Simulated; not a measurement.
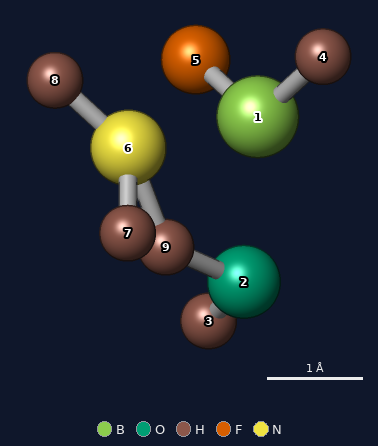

**Figure 1.** The starting structure (ball-and-stick view, seen at a tilt; atoms are numbered from 1 in the order of the input). Bond lengths as drawn: B–F 1.32 Å, B–H 1.19 Å, H–N 1.06 to 1.16 Å and H–O 1.01 to 1.14 Å.

# Geometry relaxation, with input and output: BNH$_{5}$OF

System: BNH$_{5}$OF.
Method: RHF/6-31G*.

The input holds or restrains some coordinates. It belongs to a series of runs on one base structure; here: pulled along the bonds that form and break, towards end B. Figures and captions count atoms from 1; the log counts them from 0 in places.

The input:
```yaml
crystal:
  periodic: [false, false, false]
  atoms:
    - { symbol: B, position_ang: [0.0, 0.0, 0.0] }
    - { symbol: O, position_ang: [0.0, 0.0, 1.76] }
    - { symbol: H, position_ang: [-0.9095, -0.2814, 2.0971] }
    - { symbol: H, position_ang: [1.0305, 0.0, -0.595] }
    - { symbol: F, position_ang: [-1.1431, 0.0, -0.66] }
    - { symbol: "N", position_ang: [0.0829, 1.7537, 0.5833] }
    - { symbol: H, position_ang: [0.4765, 1.9752, 1.5423] }
    - { symbol: H, position_ang: [-0.2631, 2.537, -0.0414] }
    - { symbol: H, position_ang: [0.0529, 1.1189, 1.5507] }
basis:
  gaussian: { orbitals: "6-31G*" }
hamiltonian:
  xc: hf
relax:
  f_tol: 0.15
  max_steps: 25
  restrain:
    - { distance: [0, 5], at: 1.55, k: 30.0 }
    - { distance: [8, 1], at: 1.01, k: 30.0 }
    - { distance: [0, 1], at: 2.61, k: 30.0 }
    - { distance: [8, 5], at: 2.26, k: 30.0 }
```

Launch command:
```bash
dft run input.yaml --threads 1 --pin off --max-ram 2048MiB --backend cpu --events-out ev --progress --plain --runs-dir out
```

What the program printed:
```
The last accepted step is kept in [file] (removed where the run ends without a failure and the disk answers)
Engine: dft, aarch64-unknown-linux-gnu
Functional definition: HF
  exchange = exact_x
  correlation = 0
767 factors; integrals over basis functions are off by at most 4.5e-4 eV
mean field evaluation 1: about -6968.3766 eV, gradient 4.2e1 eV
mean field evaluation 2: about -6968.4322 eV, gradient 4.2e1 eV
mean field evaluation 4: about -6971.9956 eV, gradient 2.9e0 eV
mean field evaluation 8: about -6972.0310 eV, gradient 3.4e-4 eV
mean field -6972.03096470 eV, -256.2174121403 hartree, gradient 1.1e-5 eV, S^2 0.000000; 0 other end points of the search recorded, 0 dependent functions left out
the calculation of the forces begins
reference -6972.03096470 eV, -256.2174121403 hartree; 17, 17 occupied and 53, 53 virtual orbitals, 767 factors
relax step   1: F+E_penalty+E_count = -6972.03096470 eV  Δ(F+E_penalty+E_count) = +0.000e0 eV  max|allowed force component| = 5.705e0 eV/Å  E_restraint = 30.67300462 eV  max|allowed force component, restraints' pulls added| = 3.377e1 eV/Å  Δτ_max = 0.0000 Å  (34 SCF iters, accepted)
  distance B 0 - N 5 = 1.8500 Å
  distance H 8 - O 1 = 1.1395 Å
  distance B 0 - O 1 = 1.7600 Å
  distance H 8 - N 5 = 1.1575 Å
these checks for a lower state are left out or cut short: starts, cluster_reference, orbital_swaps, neighbouring_geometries, increment
767 factors; integrals over basis functions are off by at most 5.2e-4 eV
mean field evaluation 16: about -6973.8735 eV, gradient 2.0e-4 eV
mean field -6973.87351614 eV, -256.2851246570 hartree, gradient 1.8e-5 eV, S^2 0.000000; 0 other end points of the search recorded, 0 dependent functions left out
[... from here on the field's lines of each further geometry are left out, up to the last ...]
relax step   2: F+E_penalty+E_count = -6973.87351614 eV  Δ(F+E_penalty+E_count) = -1.843e0 eV  max|allowed force component| = 6.190e0 eV/Å  E_restraint = 14.83593428 eV  max|allowed force component, restraints' pulls added| = 2.158e1 eV/Å  Δτ_max = 0.1954 Å  (39 SCF iters, accepted)
relax step   3: F+E_penalty+E_count = -6975.16477731 eV  Δ(F+E_penalty+E_count) = -1.291e0 eV  max|allowed force component| = 5.687e0 eV/Å  E_restraint = 5.65899890 eV  max|allowed force component, restraints' pulls added| = 1.324e1 eV/Å  Δτ_max = 0.1948 Å  (32 SCF iters, accepted)
relax step   4: F+E_penalty+E_count = -6976.37025652 eV  Δ(F+E_penalty+E_count) = -1.205e0 eV  max|allowed force component| = 3.160e0 eV/Å  E_restraint = 1.00243312 eV  max|allowed force component, restraints' pulls added| = 5.874e0 eV/Å  Δτ_max = 0.1948 Å  (30 SCF iters, accepted)
relax step   5: F+E_penalty+E_count = -6976.91886104 eV  Δ(F+E_penalty+E_count) = -5.486e-1 eV  max|allowed force component| = 2.863e0 eV/Å  E_restraint = 0.07076872 eV  max|allowed force component, restraints' pulls added| = 2.447e0 eV/Å  Δτ_max = 0.1940 Å  (30 SCF iters, accepted)
relax step   6: F+E_penalty+E_count = -6977.14727047 eV  Δ(F+E_penalty+E_count) = -2.284e-1 eV  max|allowed force component| = 2.027e0 eV/Å  E_restraint = 0.06445350 eV  max|allowed force component, restraints' pulls added| = 1.216e0 eV/Å  Δτ_max = 0.1999 Å  (31 SCF iters, accepted)
relax step   7: F+E_penalty+E_count = -6977.34952812 eV  Δ(F+E_penalty+E_count) = -2.023e-1 eV  max|allowed force component| = 1.911e0 eV/Å  E_restraint = 0.06975299 eV  max|allowed force component, restraints' pulls added| = 1.056e0 eV/Å  Δτ_max = 0.1968 Å  (31 SCF iters, accepted)
relax step   8: F+E_penalty+E_count = -6977.54626939 eV  Δ(F+E_penalty+E_count) = -1.967e-1 eV  max|allowed force component| = 1.787e0 eV/Å  E_restraint = 0.10179954 eV  max|allowed force component, restraints' pulls added| = 1.224e0 eV/Å  Δτ_max = 0.1949 Å  (31 SCF iters, accepted)
relax step   9: F+E_penalty+E_count = -6977.72202423 eV  Δ(F+E_penalty+E_count) = -1.758e-1 eV  max|allowed force component| = 2.199e0 eV/Å  E_restraint = 0.11379973 eV  max|allowed force component, restraints' pulls added| = 5.136e-1 eV/Å  Δτ_max = 0.2000 Å  (31 SCF iters, accepted)
relax step  10: F+E_penalty+E_count = -6977.76540943 eV  Δ(F+E_penalty+E_count) = -4.339e-2 eV  max|allowed force component| = 1.957e0 eV/Å  E_restraint = 0.10818417 eV  max|allowed force component, restraints' pulls added| = 2.612e-1 eV/Å  Δτ_max = 0.2000 Å  (31 SCF iters, accepted)
relax step  11: F+E_penalty+E_count = -6977.75846334 eV  Δ(F+E_penalty+E_count) = +6.946e-3 eV  max|allowed force component| = 2.174e0 eV/Å  E_restraint = 0.09663023 eV  max|allowed force component, restraints' pulls added| = 2.465e-1 eV/Å  Δτ_max = 0.0584 Å  (32 SCF iters, accepted)
the calculation of the forces begins
reference -6977.76631240 eV, -256.4281822808 hartree; 17, 17 occupied and 53, 53 virtual orbitals, 767 factors
relax step  12: F+E_penalty+E_count = -6977.76631240 eV  Δ(F+E_penalty+E_count) = -7.849e-3 eV  max|allowed force component| = 2.073e0 eV/Å  E_restraint = 0.10325253 eV  max|allowed force component, restraints' pulls added| = 6.117e-2 eV/Å  Δτ_max = 0.0441 Å  (31 SCF iters, accepted)
  distance B 0 - N 5 = 1.4767 Å
  distance H 8 - O 1 = 0.9716 Å
  distance B 0 - O 1 = 2.6153 Å
  distance H 8 - N 5 = 2.2634 Å
767 factors; integrals over basis functions are off by at most 6.7e-4 eV
mean field evaluation 96: about -6977.7625 eV, gradient 5.0e-1 eV
```

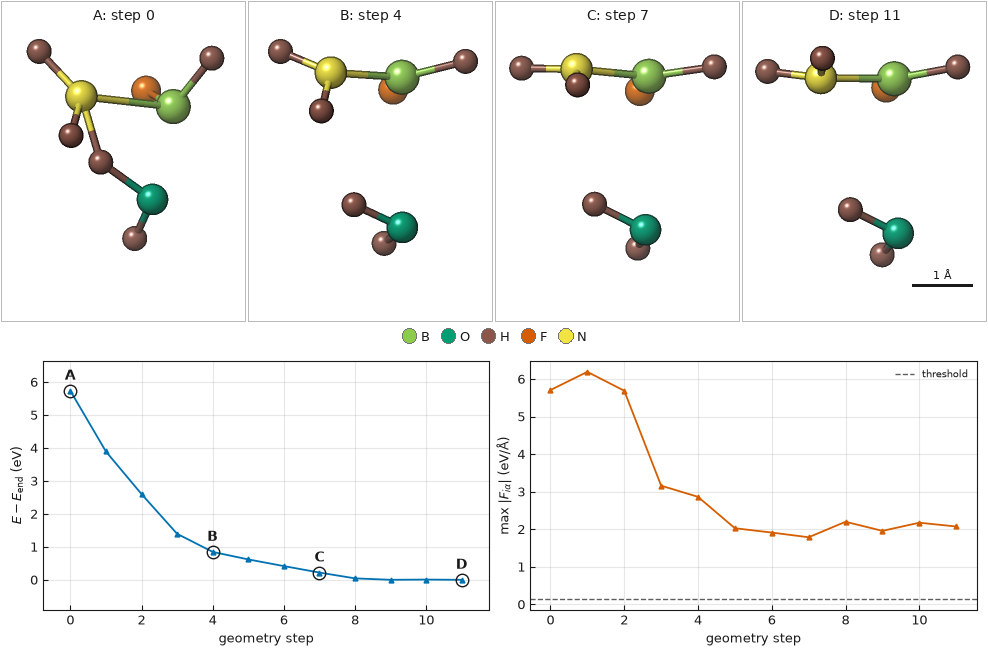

**Figure 2.** Frames of the restrained relaxation (ball-and-stick view, seen at a tilt) above the curves, on which the letters mark them (the first geometry is step 0 here and step 1 in the log).

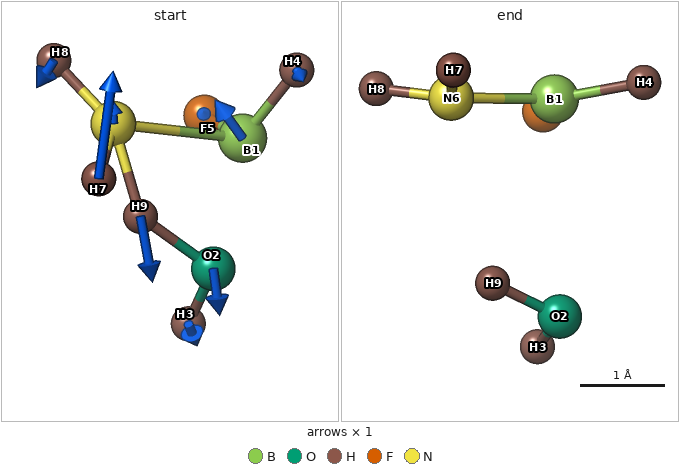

**Figure 3.** Before (left) and after (right) the restrained relaxation, at one scale (ball-and-stick view, seen at a tilt). The blue arrows give the displacements, at true length. The largest move after the best rigid fit is that of H7, 1.32 Å. By element the largest moves are H 1.32 Å, B 0.62 Å, O 0.59 Å, N 0.31 Å, F 0.15 Å. Among the contacts that change: N6–H9 1.157 → 2.263 Å, B1–N6 1.850 → 1.477 Å, O2–H9 1.140 → 0.972 Å, N6–H7 1.060 → 0.996 Å. Bonds break: N6–H9 (1.16 → 2.26 Å). Among the angles that change: H4–B1–N6 96.8° → 121.5°, F5–B1–N6 101.3° → 117.7°, H7–N6–H8 120.0° → 113.4°. After 11 geometry steps the energy has fallen by 5.735 eV. The largest force component goes from 5.7 to 2.1 eV/Å. (Atoms are counted from 1 in the order of the input.)

```
mean field -6977.76631240 eV, -256.4281822808 hartree, gradient 2.6e-5 eV, S^2 0.000000; 1 other end points of the search recorded, 0 dependent functions left out
the calculation of the forces begins
reference -6977.76631240 eV, -256.4281822808 hartree; 17, 17 occupied and 53, 53 virtual orbitals, 767 factors
Total energy: -6977.76631240 eV, -256.4281822808 hartree
Atom 0 at     0.141123     0.542422    -0.242815 Å, force     0.154637     2.073137     0.693044 eV/Å
Atom 1 at    -0.219070    -0.321736     2.199133 Å, force     0.045296     1.100534     0.082513 eV/Å
Atom 2 at    -1.133741    -0.566327     2.229967 Å, force    -0.058643    -0.018508    -0.004766 eV/Å
Atom 3 at     1.126782    -0.084837    -0.430489 Å, force    -0.037477     0.011565     0.029475 eV/Å
Atom 4 at    -1.038206     0.073159    -0.620331 Å, force    -0.006210     0.017979     0.016994 eV/Å
Atom 5 at     0.189301     1.907037     0.319537 Å, force    -0.063434    -1.972947    -0.930482 eV/Å
Atom 6 at     1.059460     2.384525     0.405263 Å, force    -0.014924    -0.017064    -0.003576 eV/Å
Atom 7 at    -0.590805     2.520211     0.217973 Å, force    -0.007183     0.001832    -0.002222 eV/Å
Atom 8 at    -0.207745     0.648946     2.158762 Å, force    -0.012062    -1.196527     0.119019 eV/Å
Dipole moment:    -0.136400     0.579501     0.028264 e Å
```

Trajectory as extended XYZ (Å, eV, eV/Å), 12 frames, from step=1 to step=12:
```
9
Properties=species:S:1:pos:R:3:forces:R:3 step=1 energy=-6972.03096
B     0.0000    0.0000    0.0000    1.0593   5.7052   2.0316
O     0.0000    0.0000    1.7600   -2.3841  -4.8339   0.0542
H    -0.9095   -0.2814    2.0971    2.5406   0.8444  -0.8057
H     1.0305    0.0000   -0.5950   -0.0709  -1.7992   0.5644
F    -1.1431    0.0000   -0.6600   -0.3473  -1.4174   0.6465
N     0.0829    1.7537    0.5833    0.5716   2.9015  -3.2923
H     0.4765    1.9752    1.5423    1.4690   3.6787  -2.7217
H    -0.2631    2.5370   -0.0414    0.7807  -1.2580   2.6392
H     0.0529    1.1189    1.5507   -3.6190  -3.8213   0.8839
9
Properties=species:S:1:pos:R:3:forces:R:3 step=2 energy=-6973.87352
B     0.0166    0.1397   -0.0992    0.1380   6.1902   1.0375
O     0.0010   -0.0502    1.9224   -0.5794   0.9386  -1.2958
H    -0.9141   -0.2890    2.1074    0.6487   0.2623   0.0905
H     1.0445   -0.0246   -0.6080    0.4086  -1.7652   0.1930
F    -1.1595   -0.0181   -0.6692    0.0714  -1.1728   0.5536
N     0.1100    1.7907    0.4555    1.3134  -2.0886   1.9224
H     0.4799    2.0030    1.4772   -0.1059   1.6530  -4.2875
H    -0.2656    2.5560   -0.0467   -0.2380   0.5581   0.3172
H     0.0141    0.9961    1.6977   -1.6568  -4.5757   1.4690
9
Properties=species:S:1:pos:R:3:forces:R:3 step=3 energy=-6975.16478
B     0.0253    0.2655   -0.2021   -0.0183   5.6873   0.7845
O     0.0013   -0.0647    2.0335   -0.1779  -0.1254  -0.3191
H    -0.9167   -0.2883    2.1128   -0.1193  -0.2249   0.2620
H     1.0528   -0.0444   -0.6098    0.4938  -1.6884  -0.0223
F    -1.1653   -0.0308   -0.6683    0.1887  -0.7799   0.2512
N     0.1461    1.8032    0.3557    1.7038  -2.7997   3.5929
H     0.4694    2.0082    1.4203   -0.5684   0.5330  -4.9862
H    -0.2754    2.5722   -0.0590   -0.9367   1.1058  -0.4715
H    -0.0106    0.8824    1.8540   -0.5657  -1.7078   0.9085
9
Properties=species:S:1:pos:R:3:forces:R:3 step=4 energy=-6976.37026
B     0.0371    0.4094   -0.3018    0.5915   2.9406   0.8867
O    -0.0065   -0.1204    2.1440   -0.2988  -0.7468   0.1247
H    -0.9316   -0.3096    2.1219   -0.3124  -0.6515   0.1741
H     1.0608   -0.0799   -0.6047   -0.2440  -0.9462  -0.0112
F    -1.1582   -0.0355   -0.6593    0.5341   0.1217   0.0607
N     0.2058    1.8239    0.2823   -0.0913  -0.7338   1.4230
H     0.4537    2.0053    1.2971    0.0216  -0.0382  -3.1598
H    -0.3069    2.6050   -0.0746   -0.3361  -0.2828   0.0635
H    -0.0271    0.8051    2.0320    0.1354   0.3370   0.4383
9
Properties=species:S:1:pos:R:3:forces:R:3 step=5 energy=-6976.91886
B     0.0780    0.4935   -0.3214    0.5105   1.7648   0.7127
O    -0.0359   -0.1872    2.1982   -0.3488   1.3869   0.0087
H    -0.9629   -0.3748    2.1327   -0.1041  -0.4916   0.0474
H     1.0440   -0.1259   -0.5883   -0.0375  -0.3621   0.1636
F    -1.1122    0.0198   -0.6578    0.1046   0.2920  -0.1448
N     0.2243    1.8767    0.2304   -0.7466  -2.5162  -2.8625
H     0.5231    2.0380    1.1189    1.5844   0.5527   2.0260
H    -0.3829    2.5832   -0.0554   -1.1480   0.7279  -0.3349
H    -0.0485    0.7801    2.1798    0.1856  -1.3542   0.3838
9
Properties=species:S:1:pos:R:3:forces:R:3 step=6 energy=-6977.14727
B     0.1036    0.5097   -0.3226    0.3074   1.6798   1.0446
O    -0.0764   -0.1821    2.1892   -0.6903   1.4458   0.0227
H    -0.9868   -0.4592    2.1444    0.2263  -0.3660   0.0267
H     1.0625   -0.1140   -0.6085   -0.0230  -0.2326   0.0941
F    -1.1021   -0.0083   -0.5396    0.2628   0.4553  -0.3255
N     0.2488    1.9035    0.2022   -0.9481  -2.0270  -1.7662
H     0.7005    2.0949    1.0461    1.1654   0.2848   0.5034
H    -0.4496    2.5762    0.0076   -0.5792   0.1608   0.0795
H    -0.1734    0.7827    2.1182    0.2787  -1.4008   0.3206
9
Properties=species:S:1:pos:R:3:forces:R:3 step=7 energy=-6977.34953
B     0.1175    0.5122   -0.2975    0.1426   1.9114   0.5766
O    -0.1022   -0.1794    2.2144   -1.1722   1.5899  -0.1718
H    -0.9971   -0.5216    2.1417    0.6544  -0.0824   0.0842
H     1.0680   -0.1213   -0.5932    0.0278  -0.1648   0.2410
F    -1.0945    0.0078   -0.5368    0.3461   0.4471  -0.1505
N     0.2502    1.9178    0.1826   -0.7133  -1.5186  -0.2938
H     0.8643    2.1528    0.9536   -0.1302   0.0080  -1.0559
H    -0.5322    2.5506    0.0752    0.4654  -0.4596   0.3849
H    -0.2468    0.7846    2.0970    0.3794  -1.7308   0.3854
9
Properties=species:S:1:pos:R:3:forces:R:3 step=8 energy=-6977.54627
B     0.1240    0.5299   -0.3056    0.2809   1.7868   0.8739
O    -0.1237   -0.1842    2.2089   -0.9275   1.3308  -0.0510
H    -1.0038   -0.5553    2.1492    0.4633  -0.0330   0.0573
H     1.0766   -0.1526   -0.5033   -0.0925   0.1874   0.0818
F    -1.0822    0.0373   -0.5768    0.1522   0.3332  -0.2070
N     0.2271    1.9241    0.1814   -0.1760  -1.4910  -0.0901
H     0.9836    2.2097    0.8104   -0.8702  -0.1449  -1.1793
H    -0.5946    2.5217    0.1839    0.8121  -0.4566   0.2089
H    -0.2799    0.7729    2.0890    0.3576  -1.5127   0.3056
9
Properties=species:S:1:pos:R:3:forces:R:3 step=9 energy=-6977.72202
B     0.1216    0.5267   -0.2873   -0.0697   2.1991   0.7737
O    -0.1541   -0.2321    2.2071   -0.2391   1.0913   0.0914
H    -1.0433   -0.5670    2.1911    0.0826   0.0552   0.0241
H     1.0838   -0.1369   -0.4223    0.1339  -0.0101  -0.0093
F    -1.0610    0.0650   -0.6762    0.0641   0.1049  -0.0229
N     0.1840    1.9035    0.2322    0.1306  -1.8655  -0.5878
H     1.0264    2.2792    0.6278   -0.3269  -0.0567  -0.3796
H    -0.5957    2.5302    0.2302    0.1684  -0.1513  -0.0329
H    -0.2347    0.7348    2.1342    0.0561  -1.3668   0.1431
9
Properties=species:S:1:pos:R:3:forces:R:3 step=10 energy=-6977.76541
B     0.1395    0.5521   -0.2516   -0.1003   1.9570   0.7285
O    -0.2089   -0.3435    2.1812   -0.2685   1.1931   0.1493
H    -1.1266   -0.5668    2.2980    0.1877  -0.0541  -0.0498
H     1.1165   -0.0887   -0.4144    0.0646   0.0021   0.0164
F    -1.0376    0.0899   -0.6469    0.0312   0.0313  -0.0528
N     0.1737    1.9123    0.3156    0.1296  -1.7716  -0.8914
H     1.0479    2.3746    0.4534   -0.0968  -0.0515  -0.0572
H    -0.5822    2.5448    0.1549   -0.0003  -0.0768   0.0517
H    -0.1954    0.6287    2.1468    0.0528  -1.2296   0.1054
9
Properties=species:S:1:pos:R:3:forces:R:3 step=11 energy=-6977.75846
B     0.1375    0.5446   -0.2439    0.1243   2.1737   0.6985
O    -0.2112   -0.3316    2.1949   -0.0101   1.0895   0.0522
H    -1.1268   -0.5696    2.2598   -0.0073  -0.0007  -0.0029
H     1.1155   -0.1020   -0.3925   -0.0044   0.0260  -0.0080
F    -1.0374    0.0963   -0.6579   -0.0112  -0.0162   0.0416
N     0.1855    1.9143    0.3142   -0.1262  -2.1573  -0.9313
H     1.0543    2.3887    0.4112    0.0442   0.0343   0.0198
H    -0.5962    2.5243    0.2077    0.0159   0.0294  -0.0219
H    -0.1940    0.6384    2.1435   -0.0252  -1.1788   0.1519
9
Properties=species:S:1:pos:R:3:forces:R:3 step=12 energy=-6977.76631
B     0.1411    0.5424   -0.2428    0.1546   2.0731   0.6930
O    -0.2191   -0.3217    2.1991    0.0453   1.1005   0.0825
H    -1.1337   -0.5663    2.2300   -0.0586  -0.0185  -0.0048
H     1.1268   -0.0848   -0.4305   -0.0375   0.0116   0.0295
F    -1.0382    0.0732   -0.6203   -0.0062   0.0180   0.0170
N     0.1893    1.9070    0.3195   -0.0634  -1.9729  -0.9305
H     1.0595    2.3845    0.4053   -0.0149  -0.0171  -0.0036
H    -0.5908    2.5202    0.2180   -0.0072   0.0018  -0.0022
H    -0.2077    0.6489    2.1588   -0.0121  -1.1965   0.1190
```

Results in brief:

```csv
quantity,value
outcome,converged under the restraints of the input
total energy,−6977.7663 eV
mean-field energy,−6977.7663 eV
"largest force (length of the vector) at the end, held atoms and coordinates included",2.191 eV/Å
hardware,"1 thread of Arm Neoverse V1, 24 GiB of memory available, shared host"
wall time,19 s
peak memory,0.14 GiB
```
